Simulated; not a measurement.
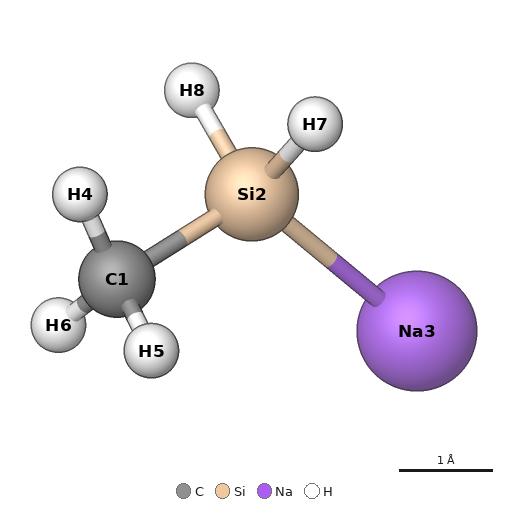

Simulated data, not a measurement (program: the program).

The atoms are numbered. Geometry: moved along internal coordinates away from the minimum.

What is the geometry at Si2?

Answer. Si2 has 4 neighbours (C1 at 1.91, Na3 at 2.77, H7 at 1.51, H8 at 1.51 Å); the arrangement is tetrahedral.

Cost: the run behind this (8 atoms in its input) took 2.7 s on 2 threads (processor not recorded). The program was a development build.
